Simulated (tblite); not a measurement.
## Run report: C₄H₇O (charge −1), molecular dynamics

The run: molecular dynamics of C₄H₇O, charge −1. Method and program: GFN2-xTB, R-SCC, ALPB solvent ethylacetate (tblite 0.8.0).

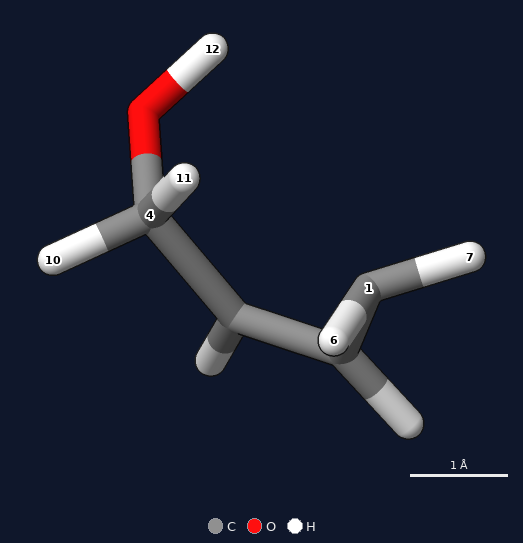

*The input geometry (stick view, seen at a tilt; atoms are numbered from 1 in the order of the input).*

Bond lengths as drawn: C–C 1.33 to 1.50 Å, C–H 1.07 to 1.11 Å, C–O 1.38 Å and H–O 0.99 Å.

## Input file (job.py)
```python
import json
import numpy as np
from ase import Atoms
from rdkit import Chem
from rdkit.Chem import AllChem
from tblite.ase import TBLite
from ase.units import kcal, mol as mol_
from ase.units import Debye
from ase import units
from ase.md.velocitydistribution import MaxwellBoltzmannDistribution, Stationary, ZeroRotation
from ase.md.langevin import Langevin

m = Chem.AddHs(Chem.MolFromSmiles('[CH2]/C=C\\CO'))
AllChem.EmbedMolecule(m, randomSeed=5064)
mol = Atoms([a.GetSymbol() for a in m.GetAtoms()], positions=m.GetConformer().GetPositions())
start = mol.get_positions()

mol.calc = TBLite(
    method="GFN2-xTB",
    charge=-1,
    solvation=("alpb", "ethylacetate"),
    verbosity=0,
)
MaxwellBoltzmannDistribution(mol, temperature_K=150, rng=np.random.default_rng(314))
Stationary(mol)
ZeroRotation(mol)
dyn = Langevin(mol, timestep=0.25 * units.fs, temperature_K=300, friction=0.002 / units.fs, fixcm=False, rng=np.random.default_rng(314), trajectory="md.traj", logfile="-", loginterval=20)
dyn.run(200)
print(f"Potential energy: {mol.get_potential_energy() / (kcal / mol_):.6f} kcal/mol")
print(f"Dipole: {np.linalg.norm(mol.get_dipole_moment()) / Debye:.4f} D")
for a, q in zip(mol, mol.get_charges()):
    print(f"{a.symbol}{a.index + 1} {q:+.4f}")
print("Final positions (angstrom):")
for a in mol:
    print(f"{a.symbol:<2} {a.x:12.6f} {a.y:12.6f} {a.z:12.6f}")
json.dump(dict(energy=mol.get_potential_energy(), forces=mol.get_forces().tolist(), dipole=mol.get_dipole_moment().tolist(), charges=mol.get_charges().tolist(),
               symbols=mol.get_chemical_symbols(), start=start.tolist(), final=mol.positions.tolist()), open("results.json", "w"))
```

Hardware: 1 thread of Arm Neoverse V1, 24 GiB of memory available, shared host.

Launched with:
```bash
python job.py
```

## Output
```
Time[ps]      Etot[eV]     Epot[eV]     Ekin[eV]    T[K]
0.0000        -443.7367    -443.8932       0.1565   100.9
0.0050        -443.7331    -444.2657       0.5326   343.4
0.0100        -443.7343    -444.5505       0.8163   526.2
0.0150        -443.7775    -444.7451       0.9677   623.8
0.0200        -443.8686    -444.8896       1.0209   658.2
0.0250        -443.8679    -444.9923       1.1243   724.8
0.0300        -443.9117    -444.9742       1.0625   685.0
0.0350        -443.8858    -444.8153       0.9295   599.2
0.0400        -443.8936    -444.6539       0.7603   490.2
0.0450        -443.8590    -444.6269       0.7679   495.1
0.0500        -443.8904    -444.7575       0.8671   559.0
Potential energy: -10256.350899 kcal/mol
Dipole: 2.9049 D
C1 -0.2248
C2 -0.0430
C3 -0.1818
C4 +0.1044
O5 -0.5232
H6 -0.0959
H7 -0.1261
H8 -0.0695
H9 -0.0915
H10 -0.0276
H11 -0.0062
H12 +0.2854
Final positions (angstrom):
C     -1.837174     0.584691     0.053430
C     -1.059859    -0.534360    -0.166283
C      0.270423    -0.676276    -0.351730
C      1.486061     0.145276    -0.322152
O      2.076071     0.086636     1.018449
H     -1.672978     1.306627     0.816515
H     -2.858399     0.239777     0.236723
H     -1.647834    -1.394455    -0.370123
H      0.443631    -1.754423    -0.495101
H      2.215039    -0.344947    -1.031571
H      1.381469     1.249941    -0.510525
H      1.849263    -0.779415     1.352200
```

## Trajectory as extended XYZ (Å, eV, eV/Å), 11 frames, from step=0 to step=200
```
12
Properties=species:S:1:pos:R:3:forces:R:3 step=0 time_fs=0.0 energy=-443.89317 temperature=100.9
C    -1.5189    0.6688    0.0692    0.8352  -0.5171   0.4090
C    -1.0249   -0.6718   -0.3019   -0.6781   2.2296   0.0851
C     0.2880   -0.8404   -0.3991   -0.0372  -0.3134  -0.5330
C     1.1935    0.3289   -0.1295   -0.3463  -0.5849  -0.9501
O     2.0239    0.0081    0.9246    2.0317  -0.1848   2.1000
H    -1.7869    1.3064   -0.7771   -0.1375   0.1316   0.0946
H    -2.2764    0.5821    0.8619   -1.1424   0.0770  -0.3956
H    -1.7390   -1.4543   -0.4779   -0.3549  -1.2637   0.3908
H     0.7198   -1.8135   -0.6713    0.2039   0.4523   0.0706
H     1.8266    0.4213   -1.0355    0.0860   0.4973   0.3988
H     0.6554    1.2560    0.1277   -0.3235  -0.3556  -0.6378
H     1.6389    0.2084    1.8090   -0.1368  -0.1683  -1.0325
12
Properties=species:S:1:pos:R:3:forces:R:3 step=20 time_fs=5.0 energy=-444.26572 temperature=343.4
C    -1.5251    0.6580    0.0790   -0.6850  -0.3831   0.7105
C    -1.0246   -0.6448   -0.3045   -2.0809   0.3849   0.1969
C     0.2857   -0.8331   -0.4195    0.1028  -0.4659  -0.2209
C     1.1846    0.3028   -0.1479    0.7239   0.3983  -0.2520
O     2.0440    0.0147    0.9431    1.4865  -0.2615  -0.0712
H    -1.8114    1.3605   -0.7089    0.3698   0.0702  -0.1506
H    -2.4198    0.5565    0.7707   -0.1759  -0.0957  -0.5821
H    -1.7819   -1.5454   -0.3618    1.0290   0.5138   0.3783
H     0.7664   -1.7889   -0.5941   -0.0290  -0.0310  -0.1408
H     1.8596    0.4097   -1.0140    0.0758   0.4103   0.1421
H     0.6705    1.2591    0.0888   -0.1763  -0.5842  -0.5402
H     1.5974    0.1840    1.7605   -0.6408   0.0442   0.5299
12
Properties=species:S:1:pos:R:3:forces:R:3 step=40 time_fs=10.0 energy=-444.55052 temperature=526.2
C    -1.5452    0.6410    0.1033   -2.8374   0.2924   0.0852
C    -1.0534   -0.6121   -0.3046    0.7711  -0.9872   0.6287
C     0.2861   -0.8333   -0.4483    0.0737  -0.1833  -0.1231
C     1.1910    0.2787   -0.1725    1.6321   0.1158  -0.3765
O     2.0800    0.0198    0.9653   -1.2323   0.4794   0.6426
H    -1.7484    1.4198   -0.6626    0.9189  -0.0840   0.1971
H    -2.6232    0.5172    0.5566    0.8336  -0.0440  -0.3471
H    -1.6412   -1.5583   -0.1693   -0.1581   0.4113  -0.0471
H     0.8084   -1.7850   -0.5523   -0.5769  -0.0792  -0.1394
H     1.9167    0.4867   -0.9690    0.1680  -0.0781  -0.3068
H     0.6262    1.1835   -0.0387   -0.3616   0.4929   0.3980
H     1.4732    0.1447    1.7353    0.7689  -0.3360  -0.6115
12
Properties=species:S:1:pos:R:3:forces:R:3 step=60 time_fs=15.0 energy=-444.74511 temperature=623.8
C    -1.6118    0.6289    0.1292   -0.9012  -0.4812  -1.3308
C    -1.0694   -0.5941   -0.2882    2.0316  -0.4255   1.3212
C     0.2892   -0.8326   -0.4787    0.0299   0.1824  -0.0887
C     1.2272    0.2557   -0.2048    0.5798   1.3679  -0.4926
O     2.1034    0.0311    0.9908   -0.8587   0.4008  -1.1250
H    -1.4848    1.4603   -0.5784    0.3534   0.1764   0.4551
H    -2.6815    0.4916    0.2698   -0.6015   0.3049   0.3317
H    -1.5578   -1.5124    0.0207   -0.8557  -0.2451  -0.2956
H     0.7406   -1.8208   -0.5482   -0.3857  -0.0877  -0.0775
H     1.9908    0.5452   -0.9773   -0.3506  -0.4356   0.1783
H     0.5501    1.1612   -0.0916    1.0690  -0.5615   0.3790
H     1.4328    0.0326    1.6647   -0.1102  -0.1958   0.7450
12
Properties=species:S:1:pos:R:3:forces:R:3 step=80 time_fs=20.0 energy=-444.88956 temperature=658.2
C    -1.6964    0.6148    0.1286    0.7035  -0.4053  -1.7571
C    -1.0513   -0.5836   -0.2453   -0.4480  -0.2632   2.0005
C     0.2924   -0.8292   -0.5031   -0.3019   0.1156   0.1738
C     1.2770    0.2510   -0.2395    0.1565  -1.1581   0.7788
O     2.1099    0.0464    1.0026   -1.1381  -0.0600  -0.4359
H    -1.1898    1.5014   -0.3815   -1.2041  -0.4786   0.7763
H    -2.8032    0.5435    0.0361    0.6644   0.5578   0.1428
H    -1.6451   -1.4835    0.1162    0.3657   0.4539  -1.0069
H     0.5855   -1.8727   -0.5662    0.3618   0.0790  -0.0398
H     2.0098    0.5199   -0.9738    0.5875  -0.2013  -0.6568
H     0.6495    1.0776   -0.0462   -0.3032   1.3656   0.2133
H     1.4169   -0.1217    1.6692    0.5558  -0.0054  -0.1891
12
Properties=species:S:1:pos:R:3:forces:R:3 step=100 time_fs=25.0 energy=-444.99225 temperature=724.8
C    -1.7615    0.5952    0.0984    1.8806  -0.4693  -0.4719
C    -1.0372   -0.5778   -0.1653   -0.8371   1.3777   0.2382
C     0.2935   -0.8248   -0.5229   -0.4040   0.6612   0.6940
C     1.3290    0.2397   -0.2651   -0.7734   0.1060   0.8492
O     2.1042    0.0620    1.0067    0.1459  -0.3495  -0.5679
H    -1.1382    1.4830   -0.0316   -0.6374   0.4540   0.0023
H    -2.8104    0.7024   -0.1466    0.0716  -0.1769   0.2856
H    -1.6910   -1.4094   -0.0061   -0.2123  -1.1772  -0.4797
H     0.4986   -1.9005   -0.5909    0.7419   0.4612   0.0488
H     2.1056    0.4281   -1.0517   -0.5190  -0.2596   0.6178
H     0.7600    1.1867    0.0008    0.5705  -0.6881  -0.9903
H     1.4906   -0.3005    1.6607   -0.0272   0.0604  -0.2261
12
Properties=species:S:1:pos:R:3:forces:R:3 step=120 time_fs=30.0 energy=-444.97416 temperature=685.0
C    -1.7930    0.5749    0.0632    1.3478   1.4781   0.7248
C    -1.0396   -0.5582   -0.0785   -0.8059  -1.4047  -1.9875
C     0.2881   -0.8085   -0.5309   -0.4715   1.5610   1.2209
C     1.3673    0.2247   -0.2724   -0.8126  -0.7291   0.6790
O     2.0975    0.0701    1.0063    0.4104  -0.3740  -0.0735
H    -1.2522    1.5207    0.3261   -0.2487  -0.5094  -0.3684
H    -2.7964    0.8103   -0.2589   -0.1761  -0.8043   0.3514
H    -1.7158   -1.4861   -0.2469    0.7814   0.8536   0.1260
H     0.5718   -1.8504   -0.6117    0.3595  -0.0204   0.1664
H     2.1324    0.2751   -1.0409    0.3159  -0.2730  -0.1617
H     0.9649    1.2289   -0.1449   -0.5655   0.1565  -0.4597
H     1.5576   -0.4607    1.6066   -0.1346   0.0655  -0.2176
12
Properties=species:S:1:pos:R:3:forces:R:3 step=140 time_fs=35.0 energy=-444.81531 temperature=599.2
C    -1.8000    0.5827    0.0401    0.3556   1.1065   1.0854
C    -1.0540   -0.5589   -0.0271    0.5810  -0.9677  -2.9880
C     0.2764   -0.7642   -0.5141    0.3988   0.6916   1.2875
C     1.3902    0.1978   -0.2653    0.1779   0.4281  -0.9220
O     2.0956    0.0734    1.0033   -0.3751  -0.2454   0.3375
H    -1.4340    1.4707    0.5867    0.1691  -0.2736  -0.5351
H    -2.8226    0.7312   -0.2901   -0.1231  -0.6955   0.4011
H    -1.6048   -1.4359   -0.4452   -0.4252   0.1595   0.5376
H     0.7077   -1.7799   -0.6051   -0.6275   0.1138   0.2651
H     2.1896    0.0508   -1.0394   -0.2711  -0.0841   0.2765
H     1.0826    1.2697   -0.4035   -0.0751  -0.6022   0.4620
H     1.5972   -0.5972    1.5094    0.2147   0.3690  -0.2077
12
Properties=species:S:1:pos:R:3:forces:R:3 step=160 time_fs=40.0 energy=-444.65387 temperature=490.2
C    -1.8002    0.6073    0.0322   -0.3615  -1.1656   0.3214
C    -1.0589   -0.5743   -0.0314    0.6799   1.2240  -2.3604
C     0.2707   -0.7074   -0.4752    0.2037  -0.5969   0.9806
C     1.4127    0.1774   -0.2708    0.7583   0.3486  -1.1333
O     2.0884    0.0724    1.0008   -0.0101   0.7030   0.3475
H    -1.5934    1.3799    0.7480    0.2606   0.4020  -0.0929
H    -2.8654    0.4781   -0.2213    0.1177   0.2133   0.5563
H    -1.5873   -1.3707   -0.5420   -0.7392  -0.6582   0.3706
H     0.7204   -1.7013   -0.5473   -0.7318  -0.6461  -0.0221
H     2.2059   -0.1753   -0.9860   -0.2662   0.4210  -0.0474
H     1.1664    1.2154   -0.5536    0.2049   0.0505   0.6821
H     1.6524   -0.6720    1.4129   -0.1163  -0.2956   0.3974
12
Properties=species:S:1:pos:R:3:forces:R:3 step=180 time_fs=45.0 energy=-444.62695 temperature=495.1
C    -1.8070    0.6099    0.0362   -1.5543  -1.2264   0.8180
C    -1.0573   -0.5687   -0.0853   -0.6545   1.1364  -1.5199
C     0.2732   -0.6673   -0.4158   -0.5488  -2.5554   0.0935
C     1.4460    0.1627   -0.2963    0.3624  -0.2270   0.2593
O     2.0820    0.0791    1.0061   -0.2121  -0.2676   0.8756
H    -1.6843    1.3628    0.8454    0.3536  -0.4378  -0.7547
H    -2.8837    0.2566   -0.0252    0.3575   1.1105   0.3283
H    -1.7004   -1.4228   -0.5233    0.9866   0.6495   0.7818
H     0.5797   -1.7351   -0.4944   -0.0127   0.1793  -0.2123
H     2.1814   -0.3089   -0.9450    0.4802   0.3629  -0.6977
H     1.2692    1.1922   -0.5614    0.0904   0.5348   0.1798
H     1.7303   -0.7645    1.3775    0.3518   0.7408  -0.1517
12
Properties=species:S:1:pos:R:3:forces:R:3 step=200 time_fs=50.0 energy=-444.75747 temperature=559.0
C    -1.8372    0.5847    0.0534   -1.3535  -0.6988   0.3965
C    -1.0599   -0.5344   -0.1663   -0.2239   2.0544   0.4530
C     0.2704   -0.6763   -0.3517    0.5078  -1.6384  -0.7306
C     1.4861    0.1453   -0.3221   -0.0066   0.1174   0.3367
O     2.0761    0.0866    1.0185    0.5765   0.6254  -0.2427
H    -1.6730    1.3066    0.8165    1.0635   0.9479   0.1156
H    -2.8584    0.2398    0.2367   -0.7431   0.2199  -0.2469
H    -1.6478   -1.3945   -0.3701   -0.3310  -1.0586  -0.3756
H     0.4436   -1.7544   -0.4951    0.8899   0.1120  -0.2600
H     2.2150   -0.3449   -1.0316   -0.1725   0.7276   0.3918
H     1.3815    1.2499   -0.5105   -0.0840  -1.0192  -0.0595
H     1.8493   -0.7794    1.3522   -0.1229  -0.3899   0.2215
```

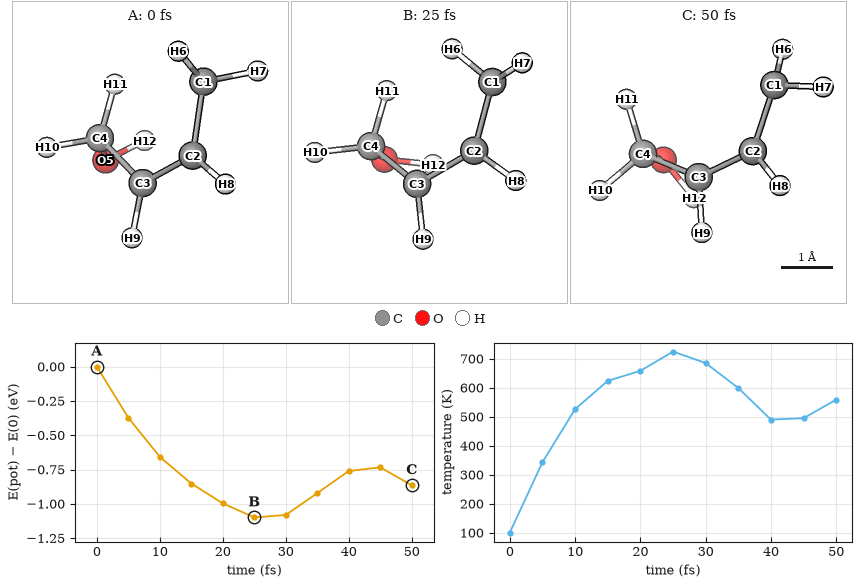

*Frames of the molecular dynamics (ball-and-stick, seen at a tilt) above the curves, on which the letters mark them.*

The trajectory kept here has 11 frames over 50 fs. The temperature starts at 101 K, ranges from 101 to 725 K and averages 592 K over the second half. The potential energy ends 0.864 eV below its first value. After an unweighted best fit of the last frame on the first, the root-mean-square displacement is 0.70 Å, and H6 has moved furthest (1.34 Å).

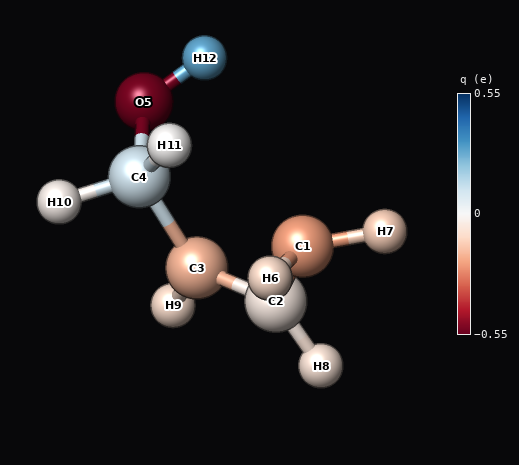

*Mulliken charges, as the colour of each atom (ball-and-stick view, seen at a tilt; atoms are numbered from 1 in the order of the input).*

By element: C −0.22 to +0.10, O −0.52 and H −0.13 to +0.29 e.

## Results in brief

| quantity | value |
| --- | --- |
| outcome | finished |
| mean temperature over the second half | 592 K |
| trajectory | 11 frames kept, 50 fs |
| potential energy (last step) | −16.344535 hartree |
| largest force (last step) | 2.116 eV/Å |
| wall time | 1.4 s |
| peak memory | 0.14 GiB |

## Remarks

So short a trajectory is not equilibrated.
